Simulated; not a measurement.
**Run report: CmSe₂, geometry relaxation (part 1 of 3)**

CmSe₂ (3 atoms in the cell), computed with DFT PBE, spin-orbit coupling, plane waves, PAW.

The structure was built on a prototype by a generator; it need not be a known phase. It belongs to a series of runs on one base structure; here: volume × 0.980. Figures and captions count atoms from 1; the log counts them from 0 in places.

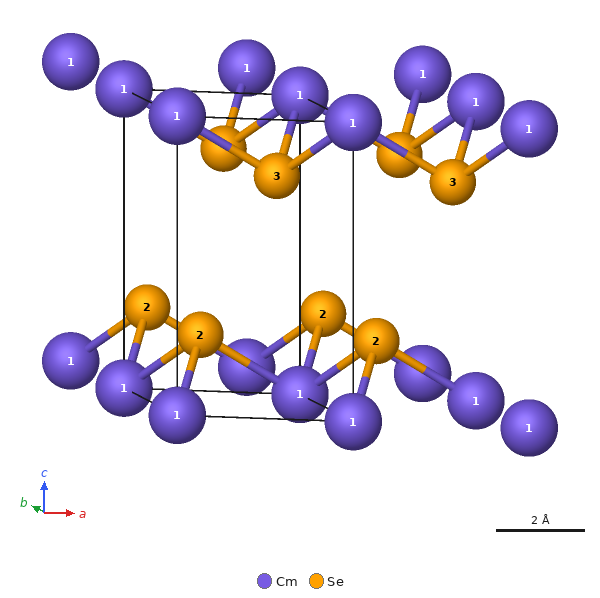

Figure 1. The starting structure (ball-and-stick view of the cell of the calculation, repeated 2 × 2 × 1, seen slightly off an axis; atoms are numbered from 1 in the order of the input).

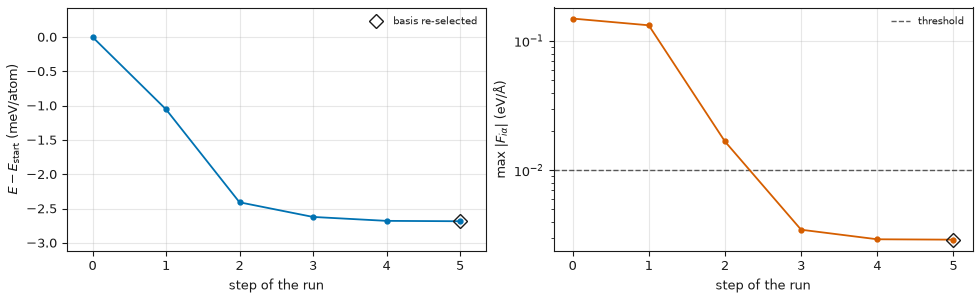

Figure 2. Progress of the relaxation, step by step (the first geometry is step 0 here and step 1 in the log).

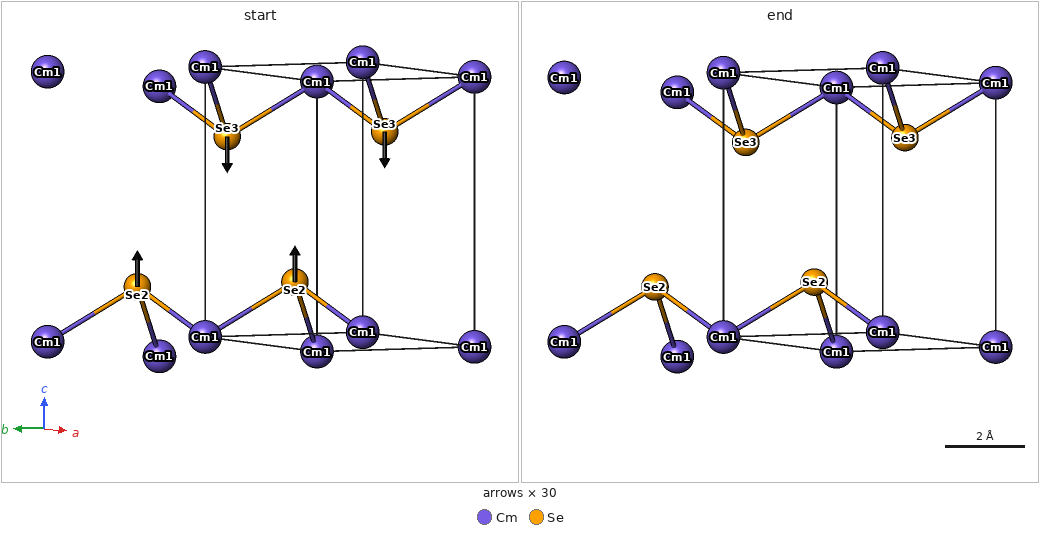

Figure 3. Before (left) and after (right) the relaxation, at one scale (ball-and-stick view of the cell of the calculation, repeated 1 × 2 × 1, seen at an oblique angle). The black arrows give the displacements (without the part carried along by the change of the cell), magnified 30 times. Over 4 geometry steps the energy falls by 2.7 meV per atom. The largest force component goes from 0.15 to 0.0029 eV/Å. The pressure goes from 0.82 to −0.16 GPa. The largest moves relative to the cell, 0.032 Å, are those of Se2 and Se3. Cm stays in place. The drawn cell changes at constant volume: a = b 4.141 → 4.185 Å (+1.1 %), c 6.953 → 6.806 Å (−2.1 %). Among the contacts that change: Cm1–Se2 2.822 → 2.844 Å. The space group stays P-3m1 (No. 164). A last SCF at the same geometry on a re-selected plane-wave basis shifts the energy by next to nothing (0.0 meV per atom). (Atoms are counted from 1 in the order of the input.)

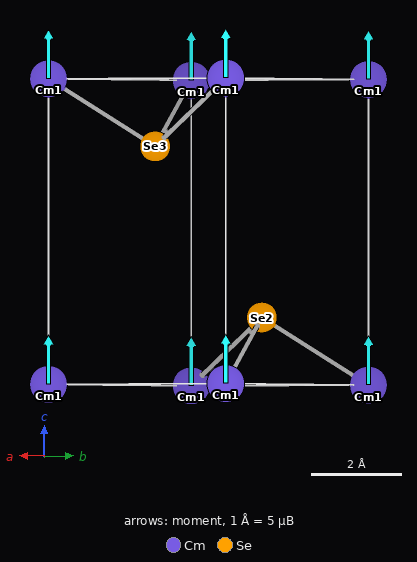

Figure 4. Magnetic moments of the sites as teal arrows (ball-and-stick view of the cell of the calculation, seen at an oblique angle; atoms are numbered from 1 in the order of the input); small moments hardly show. Site moments: Cm1 (5.58 μB); Se2, Se3 (0.16 μB). They are counted near the atoms and needn't add up to the moment of the cell.

These pictures come from the run below.

### The input
```yaml
crystal:
  lattice:
    - [4.1411339245, 0.0, 0.0]
    - [-2.0705669622, 3.5863271791, 0.0]
    - [0.0, 0.0, 6.9527186461]
  atoms:
    - { symbol: Cm, position: [0.0, 0.0, 0.0], spin: 6.14, spin_axis: [0.0, 0.0, 1.0] }
    - { symbol: Se, position: [0.3333333333, 0.6666666667, 0.2157403824] }
    - { symbol: Se, position: [0.6666666667, 0.3333333333, 0.7842596176] }
basis:
  ecutwfc: 420
  ecutrho_ratio: 4
kpoints:
  mp_grid: { grid: [10, 10, 6] }
hamiltonian:
  xc: pbe
scf:
  occupations: { method: gaussian, width: 0.05 }
output:
  forces: true
  stress: true
  eigenvalues: true
  populations: true
magnetization:
  noncollinear: true
  spin_orbit: true
relax:
  f_tol: 0.01
  max_steps: 40
  cell: { stress_tol: 0.1, fix: [volume] }
```

### Output
```
Cm: projections on atomic orbitals take those of the free atom [Xe 4f14 5d10] 5f7 6s2 6p6 6d1 7s2, of charge +0.00 (hamiltonian.pseudopotentials.projection_atoms); the dataset's partial waves leave at most 2.6e-5 of an orbital's norm unspanned inside its sphere
band count auto-derived: 64, from the close of a first SCF at 60 (N_el = 50.0; filled up to band 50; 60 by the electrons, moments and atoms)
Engine: dft, x86_64-unknown-linux-gnu
Pseudopotentials: kind: paw_fr
Pseudopotential: Cm, paw_fr, valence charge 18, recommended cutoff 420 eV (normal), Cm.paw#standard-fr
Pseudopotential: Se, paw_fr, valence charge 16, recommended cutoff 420 eV (normal), Se.paw#standard-fr
Functional definition: PBE
  parameter kappa = 0.804
  parameter beta = 0.06672455060314922
  exchange = pbe_x(kappa = kappa, mu = beta*pi^2/3)
  correlation = pbe_c(beta = beta)
Crystal: 3 atoms, lattice volume = 103.258 Å³
Basis set: ecut = 420 eV, 1991 PW (Γ), exchange–correlation on 60×60×96 points (8 copies of the dense FFT grid, shifted against one another)
Bands: 60, of which v1, the nominal top of the filled ones, is band 50 counted from 1 (49 counted from 0)
Symmetry: 6 space group operations + 6 with time reversal
Magnetic group: BNS 164.89 (UNI 1319), of the structure as read, at distance tolerance 4.7e-5 Å
k-points: 72 of 600 (time reversal used)
Projection manifold: j_resolved (fully-relativistic pseudo-atomic orbitals)
Non-local potential: Cm, projectors of the file, l = 0: 3, l = 1: 4, l = 2: 4, l = 3: 6
Non-local potential: Se, projectors of the file, l = 0: 2, l = 1: 4, l = 2: 6, l = 3: 2
PAW form: soft (Blöchl's): semilocal exchange-correlation on the pseudo side does not see the compensation charge
PAW one-centre angular grid: Cm, 590 points (default); XC on 64 Gauss nodes
PAW one-centre angular grid: Se, 590 points (default); XC on 96 Gauss nodes
Initial density: superposition of atomic densities (chi_scale 0.1, normalization cell, long waves kept (reshape's long-wave potential 0.17 eV rms))
Starting moments: Σ|m| = 6.14 μB on 1 of 3 sites
Initial wavefunctions: pseudopotential atomic-orbital guess
Functional: x = pbe(κ = 0.804, μ = 0.2195149727645171), c = pbe(β = 0.06672455060314922)
SCF iter   1: F=—  HF=-27266.309132 eV  |F-HF|=—  |Δ(HF+E_count)|=         —  Δρ=4.75e-1  dr2=3.95e2  dr2_m=1.36e1  ethr=3.10e-3  |M|=1.39e0 ∫|m|=1.40e0 μB  |m|>n=0.0e0 m-floor=0.0e0 τ_xc=2.5e-15 mc-row=0.0e0  β_m=0.30  ⟨swp⟩=5.7  Hψ=17717  notcnv=0  defer=19
preconditioner: auto → none  [metal: Δε(μ)=0.005 eV  Ē_g=7.600 eV  σ=0.050 eV  W_gap=0.05  n_scr=22 (ndim 8)  ℏωp=18.6 eV  f_vac=0.202  D(μ)=3.92/eV (n_scr^D=34)  sad-step TF]
SCF iter   2: F=—  HF=-27259.908294 eV  |F-HF|=—  |Δ(HF+E_count)|=    6.40e0  Δρ=3.07e-1  dr2=1.01e2  dr2_m=5.03e-1  ethr=3.10e-3  |M|=4.41e0 ∫|m|=4.49e0 μB  |m|>n=0.0e0 m-floor=0.0e0 τ_xc=1.7e-3 mc-row=0.0e0  β_m=1.00  ⟨swp⟩=8.7  Hψ=13803  notcnv=0  defer=316
SCF iter   3: F=—  HF=-27250.618256 eV  |F-HF|=—  |Δ(HF+E_count)|=    9.29e0  Δρ=1.39e-1  dr2=2.43e1  dr2_m=2.04e0  ethr=3.10e-3  |M|=5.00e0 ∫|m|=5.18e0 μB  |m|>n=0.0e0 m-floor=0.0e0 τ_xc=1.8e-2 mc-row=0.0e0  β_m=1.00  ⟨swp⟩=5.1  Hψ=11023  notcnv=0  defer=101
SCF iter   4: F=—  HF=-27247.400785 eV  |F-HF|=—  |Δ(HF+E_count)|=    3.22e0  Δρ=7.92e-2  dr2=7.58e0  dr2_m=3.69e-1  ethr=3.10e-3  |M|=5.19e0 ∫|m|=5.57e0 μB  |m|>n=0.0e0 m-floor=2.3e-5 τ_xc=2.3e-2 mc-row=2.3e-5  β_m=1.00  ⟨swp⟩=3.9  Hψ=9972  notcnv=0  defer=117
SCF iter   5: F=—  HF=-27247.184551 eV  |F-HF|=—  |Δ(HF+E_count)|=   2.16e-1  Δρ=3.49e-2  dr2=1.73e-1  dr2_m=2.96e-1  ethr=3.10e-3  |M|=5.36e0 ∫|m|=6.05e0 μB  |m|>n=0.0e0 m-floor=0.0e0 τ_xc=2.2e-2 mc-row=0.0e0  β_m=0.30  ⟨swp⟩=3.5  Hψ=8223  notcnv=0  defer=134
Mixer restart at iter 5: flushing history
spin-set hold released at iteration 5 (site moments contracting): the magnetisation degrees of freedom join the quasi-Newton model from the next iteration; the mixer history was flushed
SCF iter   6: F=—  HF=-27248.093715 eV  |F-HF|=—  |Δ(HF+E_count)|=   9.09e-1  Δρ=3.17e-2  dr2=6.28e-1  dr2_m=2.40e-1  ethr=3.46e-4  |M|=5.48e0 ∫|m|=6.23e0 μB  |m|>n=0.0e0 m-floor=0.0e0 τ_xc=2.1e-2 mc-row=0.0e0  β_m=0.61  ⟨swp⟩=3.4  Hψ=9799  notcnv=0  defer=116
SCF iter   7: F=—  HF=-27249.737586 eV  |F-HF|=—  |Δ(HF+E_count)|=    1.64e0  Δρ=9.58e-2  dr2=1.62e1  dr2_m=6.88e-2  ethr=3.46e-4  |M|=4.92e0 ∫|m|=5.76e0 μB  |m|>n=0.0e0 m-floor=0.0e0 τ_xc=1.8e-2 mc-row=0.0e0  β_m=0.30  ⟨swp⟩=4.8  Hψ=11066  notcnv=0  defer=116  recentre
SCF iter   8: F=—  HF=-27248.796117 eV  |F-HF|=—  |Δ(HF+E_count)|=   9.41e-1  Δρ=2.95e-2  dr2=9.72e-2  dr2_m=2.06e-1  ethr=3.46e-4  |M|=5.63e0 ∫|m|=6.54e0 μB  |m|>n=0.0e0 m-floor=0.0e0 τ_xc=1.6e-2 mc-row=0.0e0  β_m=0.45  ⟨swp⟩=4.4  Hψ=10495  notcnv=0  defer=116
SCF iter   9: F=—  HF=-27248.940398 eV  |F-HF|=—  |Δ(HF+E_count)|=   1.44e-1  Δρ=1.46e-2  dr2=3.74e-2  dr2_m=5.07e-2  ethr=1.94e-4  |M|=5.73e0 ∫|m|=6.80e0 μB  |m|>n=0.0e0 m-floor=0.0e0 τ_xc=1.2e-2 mc-row=0.0e0  β_m=0.72  ⟨swp⟩=2.9  Hψ=9092  notcnv=0  defer=115
SCF iter  10: F=—  HF=-27248.957163 eV  |F-HF|=—  |Δ(HF+E_count)|=   1.68e-2  Δρ=8.50e-3  dr2=1.09e-2  dr2_m=1.71e-2  ethr=7.48e-5  |M|=5.73e0 ∫|m|=6.83e0 μB  |m|>n=0.0e0 m-floor=0.0e0 τ_xc=1.3e-2 mc-row=0.0e0  β_m=0.59  ⟨swp⟩=2.5  Hψ=8511  notcnv=0  defer=117
SCF iter  11: F=—  HF=-27248.956933 eV  |F-HF|=—  |Δ(HF+E_count)|=   2.30e-4  Δρ=5.95e-3  dr2=3.67e-3  dr2_m=8.39e-3  ethr=2.19e-5  |M|=5.74e0 ∫|m|=6.85e0 μB  |m|>n=0.0e0 m-floor=0.0e0 τ_xc=1.3e-2 mc-row=0.0e0  β_m=0.70  ⟨swp⟩=2.0  Hψ=6120  notcnv=0  defer=119
SCF iter  12: F=—  HF=-27248.958373 eV  |F-HF|=—  |Δ(HF+E_count)|=   1.44e-3  Δρ=8.91e-4  dr2=1.41e-5  dr2_m=1.90e-4  ethr=7.34e-6  |M|=5.75e0 ∫|m|=6.91e0 μB  |m|>n=0.0e0 m-floor=0.0e0 τ_xc=1.3e-2 mc-row=0.0e0  β_m=0.73  ⟨swp⟩=2.0  Hψ=6244  notcnv=0  defer=119
SCF iter  13: F=—  HF=-27248.958463 eV  |F-HF|=—  |Δ(HF+E_count)|=   9.07e-5  Δρ=2.36e-4  dr2=1.36e-5  dr2_m=1.38e-5  ethr=2.82e-8  |M|=5.75e0 ∫|m|=6.90e0 μB  |m|>n=0.0e0 m-floor=0.0e0 τ_xc=1.3e-2 mc-row=0.0e0  β_m=0.86  ⟨swp⟩=2.0  Hψ=8059  notcnv=0  defer=119
SCF iter  14: F=—  HF=-27248.958466 eV  |F-HF|=—  |Δ(HF+E_count)|=   2.89e-6  Δρ=1.99e-5  dr2=7.35e-7  dr2_m=7.27e-8  ethr=2.73e-8  |M|=5.75e0 ∫|m|=6.91e0 μB  |m|>n=0.0e0 m-floor=0.0e0 τ_xc=1.3e-2 mc-row=0.0e0  β_m=0.86  ⟨swp⟩=2.0  Hψ=5592  notcnv=0  defer=119
SCF iter  15: F=—  HF=-27248.958466 eV  |F-HF|=—  |Δ(HF+E_count)|=   3.81e-8  Δρ=1.19e-5  dr2=1.85e-7  dr2_m=2.27e-8  ethr=1.47e-9  |M|=5.75e0 ∫|m|=6.91e0 μB  |m|>n=0.0e0 m-floor=0.0e0 τ_xc=1.3e-2 mc-row=0.0e0  β_m=0.73  ⟨swp⟩=2.0  Hψ=7643  notcnv=0  defer=119
SCF iter  16: F=-27248.958466 eV  HF=-27248.958466 eV  |F-HF|=6.69e-10  |Δ(HF+E_count)|=   4.65e-8  Δρ=4.34e-6  dr2=3.85e-9  dr2_m=6.01e-9  ethr=2.00e-10  |M|=5.75e0 ∫|m|=6.91e0 μB  |m|>n=0.0e0 m-floor=0.0e0 τ_xc=1.3e-2 mc-row=0.0e0  ⟨swp⟩=11.6  Hψ=19515  notcnv=0
SCF 1, on 60 bands, converged in 16 iterations: F = -27248.958466 eV; the run's SCF on all bands comes behind
  greatest PAW one-centre occupation: 0.999 electrons in one spin orbital (limit 2), on the Se atom at site 2 (counted from 0), in its partial waves of l = 2
Bands: 64, of which v1, the nominal top of the filled ones, is band 50 counted from 1 (49 counted from 0)
Projection manifold: j_resolved (fully-relativistic pseudo-atomic orbitals)
Initial density: handed on by an earlier stage of this run
Starting moments: Σ|m| = 6.14 μB on 1 of 3 sites; this step starts from the density that it was given
iter 1 solved again at ethr=3.05e-8 eV; its pass at ethr=3.10e-3 eV (dr2=1.52e-5 eV) is discarded
SCF iter   1: F=—  HF=-27248.958466 eV  |F-HF|=—  |Δ(HF+E_count)|=         —  Δρ=4.41e-6  dr2=4.80e-9  dr2_m=6.14e-9  ethr=3.05e-8  |M|=5.75e0 ∫|m|=6.91e0 μB  |m|>n=0.0e0 m-floor=0.0e0 τ_xc=1.3e-2 mc-row=0.0e0  β_m=0.30  ⟨swp⟩=4.1  Hψ=34677  notcnv=0
preconditioner: auto → none  [metal: Δε(μ)=0.010 eV  Ē_g=8.499 eV  σ=0.050 eV  W_gap=0.11  n_scr=22 (ndim 8)  ℏωp=18.6 eV  f_vac=0.234  D(μ)=1.79/eV (n_scr^D=8)]
SCF iter   2: F=-27248.958466 eV  HF=-27248.958466 eV  |F-HF|=4.15e-9  |Δ(HF+E_count)|=   2.14e-7  Δρ=2.83e-6  dr2=5.03e-9  dr2_m=2.90e-9  ethr=9.60e-12  |M|=5.75e0 ∫|m|=6.91e0 μB  |m|>n=0.0e0 m-floor=0.0e0 τ_xc=1.3e-2 mc-row=0.0e0  ⟨swp⟩=8.0  Hψ=18289  notcnv=0
SCF 2 converged in 2 iterations: F = -27248.958466 eV  dr2 = 5.03e-9
  greatest PAW one-centre occupation: 0.999 electrons in one spin orbital (limit 2), on the Se atom at site 1 (counted from 0), in its partial waves of l = 2
relax step   1: F+E_penalty+E_count = -27248.95846606 eV  Δ(F+E_penalty+E_count) = +0.000e0 eV  max|allowed force component| = 1.493e-1 eV/Å  Δτ_max = 0.0000 Å  P = +0.819 GPa  Ω = 103.258 Å³  fix = [volume]  reactions: volume +0.819 GPa  (18 SCF iters, dr2 threshold 1.00e-7 eV, accepted)
Basis set: ecut = 420 eV, 1985 PW (Γ), exchange–correlation on 60×60×96 points (8 copies of the dense FFT grid, shifted against one another)
Projection manifold: j_resolved (fully-relativistic pseudo-atomic orbitals)
Initial wavefunctions: those handed on with the density
iter 1 solved again at ethr=3.49e-5 eV; its pass at ethr=3.10e-3 eV (dr2=1.75e-2 eV) is discarded
SCF iter   1: F=—  HF=-27248.966445 eV  |F-HF|=—  |Δ(HF+E_count)|=         —  Δρ=4.68e-3  dr2=1.80e-2  dr2_m=1.95e-3  ethr=3.49e-5  |M|=5.76e0 ∫|m|=6.95e0 μB  |m|>n=0.0e0 m-floor=0.0e0 τ_xc=1.3e-2 mc-row=0.0e0  β_m=0.30  ⟨swp⟩=2.4  Hψ=18150  notcnv=0
preconditioner: auto → none  [metal: Δε(μ)=0.016 eV  Ē_g=8.437 eV  σ=0.050 eV  W_gap=0.17  n_scr=22 (ndim 8)  ℏωp=18.6 eV  f_vac=0.219  D(μ)=1.66/eV (n_scr^D=2)]
SCF iter   2: F=—  HF=-27248.962661 eV  |F-HF|=—  |Δ(HF+E_count)|=   3.78e-3  Δρ=2.69e-3  dr2=7.68e-3  dr2_m=8.47e-4  ethr=3.49e-5  |M|=5.76e0 ∫|m|=6.95e0 μB  |m|>n=0.0e0 m-floor=0.0e0 τ_xc=1.3e-2 mc-row=0.0e0  β_m=0.33  ⟨swp⟩=2.1  Hψ=6917  notcnv=0
SCF iter   3: F=—  HF=-27248.962179 eV  |F-HF|=—  |Δ(HF+E_count)|=   4.81e-4  Δρ=2.45e-3  dr2=6.81e-3  dr2_m=7.69e-4  ethr=1.54e-5  |M|=5.76e0 ∫|m|=6.96e0 μB  |m|>n=0.0e0 m-floor=0.0e0 τ_xc=1.3e-2 mc-row=0.0e0  β_m=0.31  ⟨swp⟩=2.0  Hψ=6917  notcnv=0
SCF iter   4: F=—  HF=-27248.961381 eV  |F-HF|=—  |Δ(HF+E_count)|=   7.98e-4  Δρ=8.30e-4  dr2=7.51e-5  dr2_m=1.64e-4  ethr=1.36e-5  |M|=5.76e0 ∫|m|=6.97e0 μB  |m|>n=0.0e0 m-floor=0.0e0 τ_xc=1.3e-2 mc-row=0.0e0  β_m=0.40  ⟨swp⟩=2.0  Hψ=6587  notcnv=0
SCF iter   5: F=—  HF=-27248.961594 eV  |F-HF|=—  |Δ(HF+E_count)|=   2.13e-4  Δρ=3.71e-4  dr2=1.63e-5  dr2_m=3.26e-5  ethr=1.50e-7  |M|=5.76e0 ∫|m|=6.97e0 μB  |m|>n=0.0e0 m-floor=0.0e0 τ_xc=1.3e-2 mc-row=0.0e0  β_m=0.59  ⟨swp⟩=2.0  Hψ=8074  notcnv=0  defer=1
SCF iter   6: F=—  HF=-27248.961629 eV  |F-HF|=—  |Δ(HF+E_count)|=   3.56e-5  Δρ=5.79e-5  dr2=8.18e-7  dr2_m=8.27e-7  ethr=3.25e-8  |M|=5.76e0 ∫|m|=6.97e0 μB  |m|>n=0.0e0 m-floor=0.0e0 τ_xc=1.3e-2 mc-row=0.0e0  β_m=0.65  ⟨swp⟩=2.0  Hψ=8183  notcnv=0  defer=1
SCF iter   7: F=-27248.961630 eV  HF=-27248.961630 eV  |F-HF|=1.04e-7  |Δ(HF+E_count)|=   2.67e-7  Δρ=1.93e-5  dr2=6.75e-8  dr2_m=9.59e-8  ethr=6.00e-10  |M|=5.76e0 ∫|m|=6.98e0 μB  |m|>n=0.0e0 m-floor=0.0e0 τ_xc=1.3e-2 mc-row=0.0e0  ⟨swp⟩=7.1  Hψ=20478  notcnv=0
SCF 3 converged in 7 iterations: F = -27248.961630 eV  dr2 = 6.75e-8
relax step   2: F+E_penalty+E_count = -27248.96162982 eV  Δ(F+E_penalty+E_count) = -3.164e-3 eV  max|allowed force component| = 1.325e-1 eV/Å  Δτ_max = 0.0571 Å  P = -0.550 GPa  Ω = 103.258 Å³  energy of the carried Pulay correction = +1.285e-17 eV  fix = [volume]  reactions: volume -0.550 GPa  (7 SCF iters, dr2 threshold 3.00e-7 eV, accepted)
Projection manifold: j_resolved (fully-relativistic pseudo-atomic orbitals)
iter 1 solved again at ethr=6.60e-6 eV; its pass at ethr=3.10e-3 eV (dr2=3.30e-3 eV) is discarded
```

Run time: the PBE fixed-volume relaxation with spin-orbit coupling behind this (3 atoms in its input) took 69 s of wall time on 4 threads (processor not recorded). The program was a development build.
